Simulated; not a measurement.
# States layer by layer in honeycomb SiS under honeycomb ZnO

The density of states of honeycomb SiS under honeycomb ZnO, projected onto the atoms of each layer (r²SCAN-D4, 18 × 18 k-points in the plane). Symbols along the top name the layers, the dashed line is the valence edge. The brightest or darkest 1 % of values share one colour.

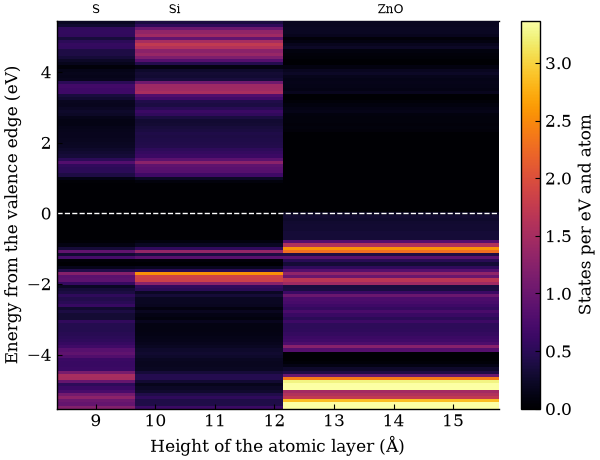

On this mesh of k-points the gap is 0.81 eV, and no layer has states in it. In the top 1 eV of the valence band the ZnO layer at 14.0 Å has the most states per atom (0.63 per eV), in the lowest 1 eV of the conduction band the Si layer at 10.3 Å (0.62). Both sheets share one cell in the plane, so at least one of them is strained.

Unless a measurement is named, the values are calculated.

Cost of the run (SCF, bands and DOS, r2SCAN-D4, ZnSiSO, 4 atoms, k-mesh 18×18×1, cutoff 500 eV): 26 s of wall time on 4 threads of Arm Neoverse V1, shared host.
